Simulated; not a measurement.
**Quasiparticle gap of SrCl2 (fluorite (111) film, 1 layers)**

Wanted: the fundamental gap of SrCl2 (fluorite (111) film, 1 layers) with a many-body correction, and what it costs.

Main program and level: unnamed code; LDA, then G0W0 on it, plane waves, PAW.

### 1. The starting structure

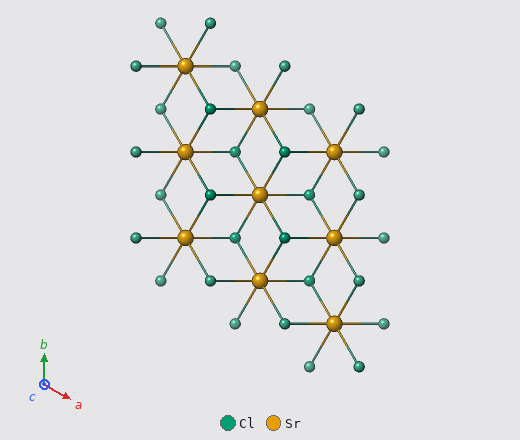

The starting structure, seen from above (chlorine teal, strontium orange). 2×2×1 cells are drawn. Some periodic images of atoms are drawn too.

The cell holds 3 atoms: 2 Cl and 1 Sr. Its edges and angles: a = 4.933 Å, b = 4.933 Å, c = 31.200 Å, α = 90.0°, β = 90.0°, γ = 120.0°. It derives from SrCl2. Vacuum lies along c.

The start is a generated structure, not a measured one. The default PAW set here is soft_2. Its files were made with PBE. The Coulomb interaction is cut off across the vacuum.

### 2. Relaxing the structure

Gaps follow bond lengths, so the structure is brought to rest first.

This step: DFT, LDA, plane waves, PAW.

input.yaml reads:

```yaml
crystal:
  lattice:
    - [4.9332718803, 0.0, 0.0]
    - [-2.4666359402, 4.2723387721, 0.0]
    - [0.0, 0.0, 31.2]
  atoms:
    - { symbol: Cl, position: [0.6666666667, 0.3333333333, 0.467724362] }
    - { symbol: Sr, position: [0.0, 0.0, 0.5] }
    - { symbol: Cl, position: [0.3333333333, 0.6666666667, 0.532275638] }
  periodic: [true, true, false]
kpoints:
  mp_grid: { grid: [6, 6, 1] }
hamiltonian:
  xc: lda
scf:
  occupations: { method: fermi_dirac, width: 0.02 }
relax:
  f_tol: 0.02
  max_steps: 100
```

Run with:

```console
$ dft run input.yaml --threads 4 --pin off --max-ram 17510MiB --backend cpu --events-out ev --progress --plain --runs-dir out
```

Numbers of over 12 decimals in the logs are rounded to 6 here.

The log of the run:

```text
Engine: dft, aarch64-unknown-linux-gnu
Pseudopotentials: kind: paw
Pseudopotential: Cl, paw, valence charge 7, recommended cutoff 420 eV (normal), Cl.paw
Pseudopotential: Sr, paw, valence charge 10, recommended cutoff 420 eV (normal), Sr.paw
Functional definition: SPW92
  exchange = slater_x
  correlation = pw_c
Crystal: 3 atoms, lattice volume = 657.590 Å³
Basis set: ecut = 420 eV, 12867 PW (Γ)
Bands: 16, of which v1, the nominal top of the filled ones, is band 12 counted from 1 (11 counted from 0)
Symmetry: 12 space group operations
Space group: P-3m1 (ITA 164), of the structure as read, at distance tolerance 8.7e-5 Å
k-points: 7 of 36
Non-local potential: Cl, projectors of the file, l = 0: 2, l = 1: 2, l = 2: 2
Non-local potential: Sr, projectors of the file, l = 0: 3, l = 1: 2, l = 2: 2
PAW form: soft (Blöchl's): semilocal exchange-correlation on the pseudo side does not see the compensation charge
PAW frozen core: Cl, regenerated for the run's functional, and the local potential with it (the file was generated under x = pbe(κ = 0.804, μ = 0.219515), c = pbe(β = 0.066725))
PAW frozen core: Sr, regenerated for the run's functional, and the local potential with it (the file was generated under x = pbe(κ = 0.804, μ = 0.219515), c = pbe(β = 0.066725))
PAW one-centre angular grid: Cl, 110 points (default); XC on 64 Gauss nodes
PAW one-centre angular grid: Sr, 110 points (default); XC on 64 Gauss nodes
Initial density: superposition of atomic densities (neutral atoms: chi_scale 0, normalization atom), corrected by the library's trained network
Initial wavefunctions: pseudopotential atomic-orbital guess
Functional: x = slater, c = lda
SCF iter   1: F=—  HF=-5539.172746 eV  |F-HF|=—  |Δ(HF+E_count)|=         —  Δρ=2.09e-3  dr2=3.04e-2  ethr=1.77e-3  ⟨swp⟩=21.3  Hψ=1372  notcnv=0
preconditioner: auto → Resta (q_TF=auto, 1.571 Å⁻¹)  ε∞=1.3  [insulator: Δε(μ)=4.668 eV  Ē_g=13.022 eV  σ=0.020 eV  W_gap=1.00  n_scr=44 (ndim 8)  ℏωp=6.8 eV  f_vac=0.820  D(μ)=0.00/eV (n_scr^D=0)  ε∞_Penn≈1.3  vacuum switching on, ρ_ref=1.2e-2 e/Å³]
SCF iter   2: F=—  HF=-5539.165648 eV  |F-HF|=—  |Δ(HF+E_count)|=   7.10e-3  Δρ=9.35e-4  dr2=2.69e-3  ethr=1.27e-4  ⟨swp⟩=4.9  Hψ=336  notcnv=0
SCF iter   3: F=—  HF=-5539.165304 eV  |F-HF|=—  |Δ(HF+E_count)|=   3.44e-4  Δρ=3.19e-4  dr2=4.40e-4  ethr=1.12e-5  ⟨swp⟩=3.1  Hψ=218  notcnv=0
iter 4 did not close the SCF: its close was put off for the readings that it lacked (scf_convergence_deferred on its scf_iter line)
SCF iter   4: F=-5539.165343 eV  HF=-5539.165343 eV  |F-HF|=6.19e-7  |Δ(HF+E_count)|=   3.86e-5  Δρ=3.18e-5  dr2=4.29e-6  ethr=1.83e-6  ⟨swp⟩=2.9  Hψ=194  notcnv=0
iter 5 did not close the SCF: its close was put off for the readings that it lacked (scf_convergence_deferred on its scf_iter line)
SCF iter   5: F=-5539.165344 eV  HF=-5539.165344 eV  |F-HF|=2.59e-7  |Δ(HF+E_count)|=   1.69e-6  Δρ=7.95e-6  dr2=1.86e-7  ethr=1.79e-8  ⟨swp⟩=3.4  Hψ=246  notcnv=0
SCF iter   6: F=-5539.165345 eV  HF=-5539.165345 eV  |F-HF|=1.19e-8  |Δ(HF+E_count)|=   3.00e-7  Δρ=1.78e-6  dr2=2.75e-8  ethr=7.74e-10  ⟨swp⟩=3.0  Hψ=475  notcnv=0
SCF 1 converged in 6 iterations: F = -5539.165345 eV  dr2 = 2.75e-8
  greatest PAW one-centre occupation: 0.986 electrons in one spin orbital (limit 2), on the Sr atom at site 1 (counted from 0), in its partial waves of l = 0
relax step   1: F+E_penalty+E_count = -5539.16534451 eV  Δ(F+E_penalty+E_count) = +0.000e0 eV  max|allowed force component| = 6.798e-2 eV/Å  Δτ_max = 0.0000 Å  (6 SCF iters, dr2 threshold 1.00e-5 eV, accepted)
[...]
relax step   2: F+E_penalty+E_count = -5539.16746664 eV  Δ(F+E_penalty+E_count) = -2.122e-3 eV  max|allowed force component| = 2.014e-2 eV/Å  Δτ_max = 0.0241 Å  (5 SCF iters, accepted)
[...]
relax step   3: F+E_penalty+E_count = -5539.16766903 eV  Δ(F+E_penalty+E_count) = -2.024e-4 eV  max|allowed force component| = 2.989e-4 eV/Å  Δτ_max = 0.0102 Å  (4 SCF iters, accepted)
SCF converged after 4 iterations
Free energy (F): -5539.167669 eV
Harris-Foulkes:  -5539.167669 eV  (|F-HF|=1.90e-9)
Internal energy: -5539.167669 eV  (E = F + TS)
E sigma→0 (E₀):  -5539.167669 eV
Fermi energy:    -4.781502 eV
--- Per-component energies (eV) ---
  E_band       = -386.967858
  E_kinetic    = 564.685089
  E_local      = -17888.689842  (includes V_loc(G=0)·N_el)
  E_nonlocal   = 266.096878
  E_hartree    = 8556.965306
  E_xc         = -382.181034
  E_vxc        = -403.135296  (∫ρ·V_xc dr)
  E_paw        = -3847.572342  (= ΣΔE_a)
  E_vpaw       = -39.852919  (= ΣTr[D̂ρ^β])
  E_aug_tail   = 0.000197  (compensation charges beyond the density's cutoff)
  E_ewald      = 7190.852960
  E_core_change = 0.675119  (= ΣΔE_core)
  E_smearing   = -0.000000  (= −TS)
  E_closure    = 0.000000  (closes the sum)
  Σ components = -5539.167669   (vs F -5539.167669, Δ=0.00e0)
--- Forces (eV/Å), atoms counted from 1 ---
  atom   1  Cl    -0.00000000     0.00000000    -0.00029887
  atom   2  Sr     0.00000000     0.00000000     0.00000000
  atom   3  Cl     0.00000000    -0.00000000     0.00029887
  max |Σ_I F_I| component: 1.16e-18 eV/Å
--- Relaxed structure (3 steps of the walk, 3 accepted, 0 SCFs on fresh bases) ---
  F+E_penalty+E_count = -5539.16766903 eV   max|allowed force component| = 2.989e-4 eV/Å
  cell:  # Å, volume = 657.5902 Å³
    - [4.933272, 2.886745966544188e-11, 0.0]
    - [-2.466636, 4.272339, 0.0]
    - [0.0, 0.0, 31.2]
  atoms:
    - { symbol: Cl, position: [0.666667, 0.333333, 0.468824] }
    - { symbol: Sr, position: [0, 0, 0.500000] }
    - { symbol: Cl, position: [0.333333, 0.666667, 0.531176] }
```

It took 3 s on 4 threads of Arm Neoverse V1, shared host; peak memory 0.69 GiB.

The steps of the relaxation:

```
step  energy less that of the first step (eV)  largest force component (eV/Å)
   1                                   0.0000                          0.0680
   2                                  -0.0021                          0.0201
   3                                  -0.0023                          0.0003
```

The run keeps the 12 symmetry operations that it works with, so distortions that break them were not tested.

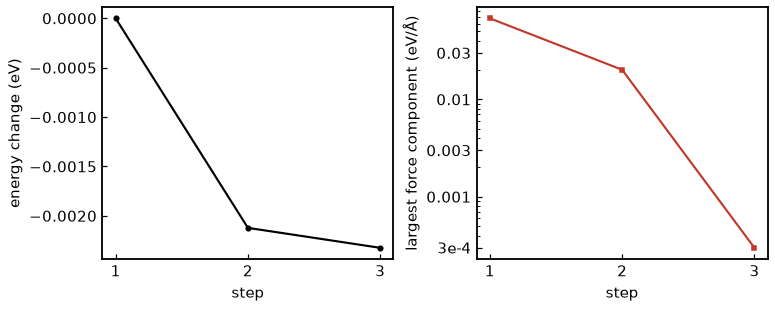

Energy and largest force along the relaxation.

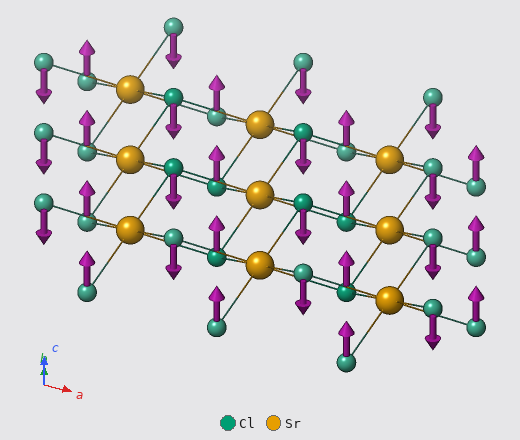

Displacements in the relaxation, exaggerated; the longest in the cell stands for 0.03 Å. 2×2×1 cells are drawn. Some periodic images of atoms are drawn too.

The atoms that moved most (Å):

```
atom     dx     dy      dz  length
 Cl3  0.000  0.000  -0.034   0.034
 Cl1  0.000  0.000   0.034   0.034
```

Final coordinates:

```xyz
3
Lattice="4.9333 0.0000 0.0000 -2.4666 4.2723 0.0000 0.0000 0.0000 31.2000" Properties=species:S:1:pos:R:3
Cl    2.4666    1.4241   14.6273
Sr    0.0000    0.0000   15.6000
Cl    0.0000    2.8482   16.5727
```

### 3. The LDA band structure

The cheap functional maps the bands first; the places of the edges decide which points the dearer methods must see.

The cell differs from the one that the last finished run ended in (c 31.200 → 27.100 Å).

input.yaml reads:

```yaml
crystal:
  lattice:
    - [4.9332718803, 0.0, 0.0]
    - [-2.4666359402, 4.2723387721, 0.0]
    - [0.0, 0.0, 27.1]
  atoms:
    - { symbol: Cl, position: [0.6666666667, 0.3333333333, 0.4641068307] }
    - { symbol: Sr, position: [0.0, 0.0, 0.5] }
    - { symbol: Cl, position: [0.3333333333, 0.6666666667, 0.5358931693] }
  periodic: [true, true, false]
kpoints:
  mp_grid: { grid: [6, 6, 1] }
  band_path:
    path:
      - [0, 0, 0]
      - [0.5, 0, 0]
      - [0.3333333333333, 0.3333333333333, 0]
      - [0, 0, 0]
    npoints: 10
hamiltonian:
  xc: lda
scf:
  occupations: { method: fermi_dirac, width: 0.02 }
  n_extra_bands: 5
output:
  eigenvalues: true
  forces: true
  stress: true
  write_density: true
  write_potential: true
  elf: true
  volumetric_format: npy
```

The log of the run:

```text
[...]
Crystal: 3 atoms, lattice volume = 571.176 Å³
Basis set: ecut = 420 eV, 11149 PW (Γ)
Bands: 17, of which v1, the nominal top of the filled ones, is band 12 counted from 1 (11 counted from 0)
Symmetry: 12 space group operations
[...]
k-points: 7 of 36
[...]
SCF iter   1: F=—  HF=-5539.173933 eV  |F-HF|=—  |Δ(HF+E_count)|=         —  Δρ=2.22e-3  dr2=2.82e-2  ethr=1.77e-3  ⟨swp⟩=16.9  Hψ=1424  notcnv=0
[...]
SCF iter   6: F=-5539.167646 eV  HF=-5539.167646 eV  |F-HF|=4.50e-9  |Δ(HF+E_count)|=   1.40e-7  Δρ=1.69e-6  dr2=1.15e-8  ethr=4.17e-10  ⟨swp⟩=23.9  Hψ=1376  notcnv=0
SCF 1 converged in 6 iterations: F = -5539.167646 eV  dr2 = 1.15e-8
[...]
NSCF: frozen V_eff on 31 k-points
WARN: The output density's exchange-correlation potential varies sharply where the density is thin. Do not read a vacuum level from v_tot or v_xc, or from such a field of the output density. On a cell that repeats whose density bears no net charge and no dipole along the vacuum's axis use v_es (v_loc + v_h of the components); under efield.dipole_correction with no amplitude use v_es + v_field, which holds any externa [...]
SCF converged after 6 iterations
Free energy (F): -5539.167646 eV
[...]
Internal energy: -5539.167646 eV  (E = F + TS)
E sigma→0 (E₀):  -5539.167646 eV
Fermi energy:    -4.781404 eV
[...]
--- Forces (eV/Å), atoms counted from 1 ---
  atom   1  Cl    -0.00000000     0.00000000    -0.00033439
  atom   2  Sr    -0.00000000     0.00000000     0.00000000
  atom   3  Cl     0.00000000     0.00000000     0.00033439
  max |Σ_I F_I| component: 2.31e-18 eV/Å
--- 2D stress c σ (N/m, compression-positive) ---
       -2.746924       0.000000       0.000000
        0.000000      -2.746924       0.000000
        0.000000       0.000000       0.000000
  P = ½ c Tr σ = -2.7469 N/m
--- Band table (eV; the first three rows and the last of 7) ---
  k-point 0: bands = [... 8 lower, -8.1079, -7.4512, -7.4009, -7.4009, -2.4296, -0.9473 (-0.9473°), -0.9473 (-0.9473°), -0.7983, ... 1 higher]
  k-point 1: bands = [... 8 lower, -8.2434, -7.4696, -7.4636, -7.3605, -2.0741, -0.9275 (-0.9274°), -0.7887 (-0.7886°), -0.7251, ... 1 higher]
  k-point 2: bands = [... 8 lower, -8.3330, -7.6319, -7.4177, -7.2211, -1.4770, -1.0738 (-1.0738°), -0.4733 (-0.4732°), -0.4251, ... 1 higher]
  k-point 6: bands = [... 8 lower, -8.4487, -7.4010, -7.2839, -7.2839, -1.3144, -0.7137, -0.7137, 0.1459, ... 1 higher]
  ° read free of the cell's end (the report's vacuum.weakly_bound_levels)
```

Wall time 3.8 s (4 threads); peak memory 0.68 GiB; 14 s of CPU time.

The column dr2 measures how far the density is from self-consistency, as an energy; F and HF (Harris–Foulkes) agree once it is small.

Numbers from this step:

```
filled bands                    : 12
gap                             : 4.744 eV
valence top at                  : M
conduction bottom at            : Γ
least direct gap                : 4.971 eV
cell height                     : 27.1 Å
thickness between outer atoms   : 1.945 Å
ionisation potential (top face) : 7.173 eV
electron affinity (top face)    : 2.430 eV
```

The gap is indirect, with the least direct gap 0.23 eV higher.

The electronic bands at the labelled points (eV, zero at the top of the highest nominally filled band):

```
point  band 9  band 10  band 11  band 12  band 13  band 14  band 15  band 16
    Γ   -0.93    -0.28    -0.23    -0.23     4.74     6.23     6.23     6.37
    M   -1.09    -0.57    -0.19     0.00     5.91     5.98     6.84     7.28
    K   -1.28    -0.23    -0.11    -0.11     5.86     6.46     6.46     7.32
    Γ   -0.93    -0.28    -0.23    -0.23     4.74     6.23     6.23     6.37
```

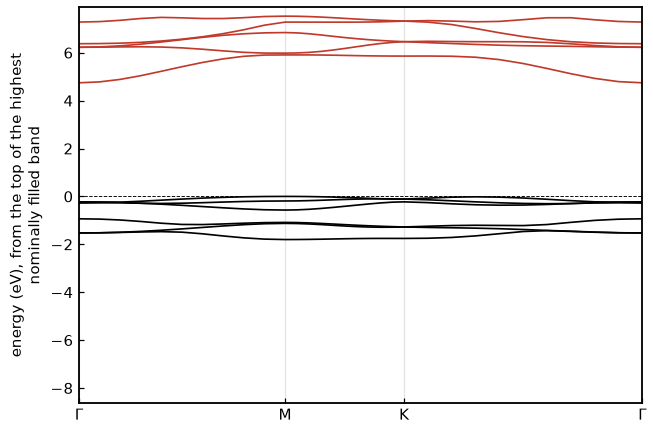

Electronic bands along the path; lines of filled and empty bands in two colours.

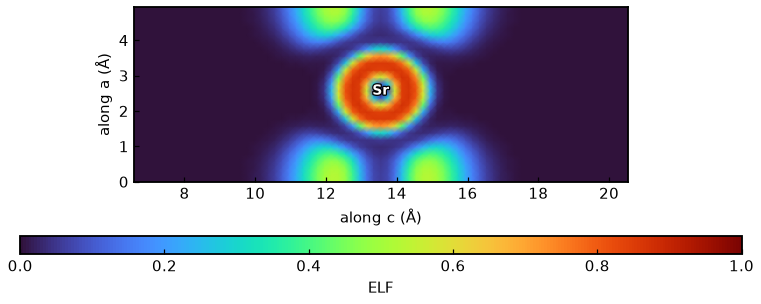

ELF in the ca plane at fractional y = 0.000, with atoms of Sr within 0.2 Å of it. It is the smooth field of the valence electrons, not physical close to the nuclei. The map starts off the cell's origin, so that atoms lie inside it. The far vacuum is left out of the map.

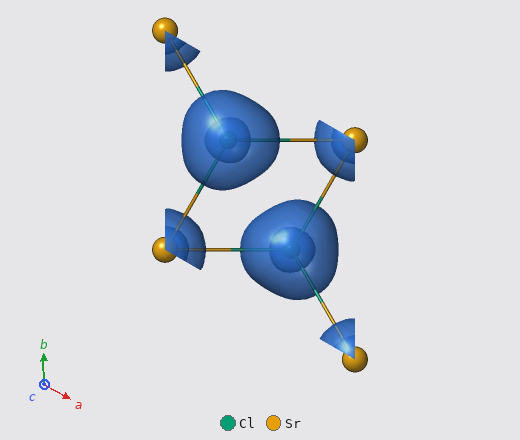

Surface of ELF = 0.8.

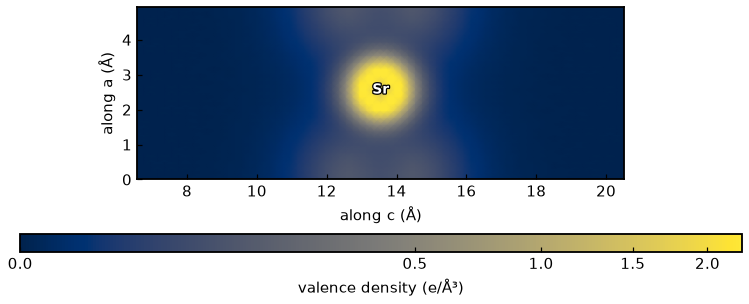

Valence density in the ca plane at fractional y = 0.000, with atoms of Sr within 0.2 Å of it. It is the smooth field of the valence electrons, not physical close to the nuclei. The map starts off the cell's origin, so that atoms lie inside it. The colour scale is stretched toward low values. The far vacuum is left out of the map.

### 4. G0W0 on the 3×3×1 mesh

G0W0 replaces the xc potential by the self-energy, built once from these orbitals. Only a window of levels is corrected, while the sums run over the empty bands that the input names.

This step: G0W0 on LDA, plane waves, PAW.

input.yaml, the sections that differ from step 3:

```yaml
kpoints:
  mp_grid: { grid: [3, 3, 1] }
scf:
  occupations: { method: fixed }
  convergence: { dr2_threshold: 1.0e-10 }
gw:
  n_empty_bands: 679
  ecut_chi: 65.0
  qp_bands: [v2, c2]
  qp_kpoints: band_edges
  screening: { model: contour_deformation }
# crystal, hamiltonian: as in step 3
# output: removed
```

The log of the run:

```text
[...]
Crystal: 3 atoms, lattice volume = 571.176 Å³
Basis set: ecut = 420 eV, 11149 PW (Γ)
Bands: 16, of which v1, the nominal top of the filled ones, is band 12 counted from 1 (11 counted from 0)
Symmetry: 12 space group operations
[...]
k-points: 3 of 9
[...]
SCF iter   1: F=—  HF=-5539.175707 eV  |F-HF|=—  |Δ(HF+E_count)|=         —  Δρ=2.26e-3  dr2=3.16e-2  ethr=1.77e-3  ⟨swp⟩=8.0  Hψ=343  notcnv=0  defer=6
[...]
SCF iter   9: F=-5539.166584 eV  HF=-5539.166584 eV  |F-HF|=8.19e-12  |Δ(HF+E_count)|=  8.73e-11  Δρ=1.33e-8  dr2=7.29e-13  ethr=1.00e-12  ⟨swp⟩=23.7  Hψ=447  notcnv=0
SCF 1 converged in 9 iterations: F = -5539.166584 eV  dr2 = 7.29e-13
[...]
G₀W₀ screening: q 1/3
[... further progress lines ...]
[...]
SCF converged after 9 iterations
Free energy (F): -5539.166584 eV
[...]
Internal energy: -5539.166584 eV  (E = F + TS)
E sigma→0 (E₀):  -5539.166584 eV
Fermi energy:    -7.219505 eV
[...]
--- Band table (eV) ---
  k-point 0: bands = [... 8 lower, -8.1065, -7.4498, -7.3990, -7.3990, -2.4284, -0.9462, -0.9462, -0.7972]
  k-point 1: bands = [... 8 lower, -8.3314, -7.6301, -7.4161, -7.2195, -1.4759, -1.0726 (-1.0726°), -0.4721, -0.4240]
  k-point 2: bands = [... 8 lower, -8.4470, -7.3991, -7.2823, -7.2823, -1.3134, -0.7125, -0.7125, 0.1471]
  ° read free of the cell's end (the report's vacuum.weakly_bound_levels)
--- G₀W₀: contour deformation, 5 samples at zero and on the imaginary axis and 1 off it, 9 q-points, 679 empty bands' worth ---
  eigenvalues of the whole cell's RPA ε∞ on this k-mesh (on a slab, of 1 + 4πα/V) = 1.0984, 1.3043, 1.3043; static W/v taken at q = 0 is 0.831100
  gw.qp_kpoints: band_edges: 3 of 3 stored k-points solved, in 1 pass; an edge of the gap read off the rows below is read off those points alone
    ik  band        ε_KS         Σx   Σc(E_QP)       V_xc       Z   E_QP_lin       E_QP  E_QP is
     0    11     -7.3990   -20.7563     2.3410   -16.5892  0.8060    -9.2721    -9.2251  root
     0    12     -7.3990   -20.7563     2.3410   -16.5892  0.8060    -9.2721    -9.2251  root
     0    13     -2.4284    -3.2150    -2.3519    -7.0258  0.8841    -0.9498    -0.9695  root
     0    14     -0.9462    -5.5177    -3.3004   -11.0228  0.8514     1.3224     1.2585  root
     1    11     -7.4161   -20.1153     2.3649   -15.8852  0.8038    -9.3340    -9.2813  root
     1    12     -7.2195   -20.3772     2.3638   -16.1654  0.8045    -9.1177    -9.0675  root
     1    13     -1.4759    -3.8804    -2.5540    -8.1377  0.8719     0.2608     0.2273  root
     1    14     -1.0726    -5.3372    -2.9935   -10.3661  0.8565     1.0134     0.9628  root
     2    11     -7.2823   -20.3950     2.3662   -16.1863  0.8034    -9.1755    -9.1249  root
     2    12     -7.2823   -20.3950     2.3662   -16.1863  0.8034    -9.1755    -9.1249  root
     2    13     -1.3134    -4.0251    -2.8071    -8.7318  0.8660     0.6318     0.5861  root
     2    14     -0.7125    -5.3995    -3.1182   -10.5733  0.8525     1.3981     1.3431  root
```

The job ended after 1.9 min (4 threads; peak memory 4.3 GiB; 7.1 min of CPU time).

Numbers from this step:

| Property | Result |
| --- | --- |
| bands summed | 691 |
| plane waves in the screening matrix | 689 |
| q-points in the mesh | 9 |
| G0W0 gap on the mesh | 8.098 eV |
| k of the valence top | 0, 0.3333, 0 |
| k of the conduction bottom | 0, 0, 0 |
| starting gap on the mesh | 4.791 eV |
| Z at the valence top | 0.8045 |
| Z at the conduction bottom | 0.8841 |
| least direct G0W0 gap on the computed points | 8.256 eV |

The gap on the mesh goes from 4.79 eV to 8.10 eV, a correction of +3.31 eV. Between the two edge states, bare exchange in place of the xc potential would open the gap by 8.02 eV, and correlation takes back 4.72 eV. The start differs from the 4.74 eV found before because this mesh misses an edge.

Limits: finite bands, cutoff and mesh; coarse mesh for a sheet; no spin-orbit coupling. v1 is the top filled band, c1 the lowest empty one. The levels before and after the correction (eV, zero at the valence-band top of each column):

```
           conduction bottom  valence top
Kohn-Sham               4.79         0.00
     G0W0               8.10         0.00
```

```
                    level  occupation  energy (eV)
Kohn-Sham         Γ v2-v1           2       -0.180
Kohn-Sham            Γ c1           0        4.791
Kohn-Sham            Γ c2           0        6.273
Kohn-Sham  (0 0.333 0) v2           2       -0.197
Kohn-Sham  (0 0.333 0) v1           2        0.000
Kohn-Sham  (0 0.333 0) c1           0        5.744
Kohn-Sham  (0 0.333 0) c2           0        6.147
     G0W0         Γ v2-v1           2       -0.158
     G0W0            Γ c1           0        8.098
     G0W0            Γ c2           0       10.326
     G0W0  (0 0.333 0) v2           2       -0.214
     G0W0  (0 0.333 0) v1           2        0.000
     G0W0  (0 0.333 0) c1           0        9.295
     G0W0  (0 0.333 0) c2           0       10.030
```

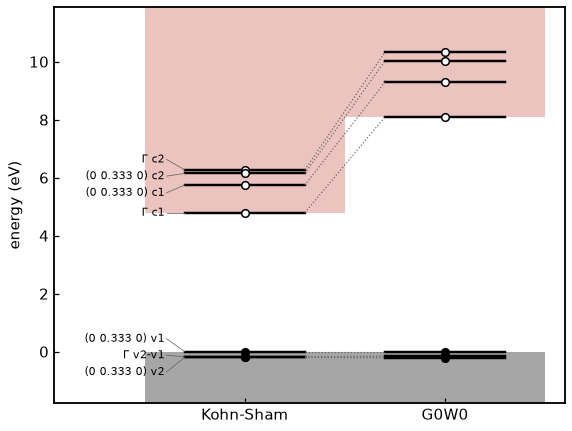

Levels before and after the correction. Shaded: valence and conduction bands. Filled marks are occupied levels, open marks empty ones.

(Continued in part 2 of 2.)

[Paths, hosts, dates, memory and timing lines, banners, echoed tables and standing remarks are left out of the program output.]

[Logs are printed without paths, hosts, clocks, repeated set-up lines and the standing remarks that a program may print on its own settings, such as how far it seeks lower states.]

[Runs of the session that timed out or met a known fault of the program may be left out.]

[Cells called generated may have been cut or substituted from an entry of the Crystallography Open Database or the Materials Project.]

[Hosts, paths, dates, database ids (printed as entryN), source tags and the programs' standing remarks are cut or masked in the printed files.]
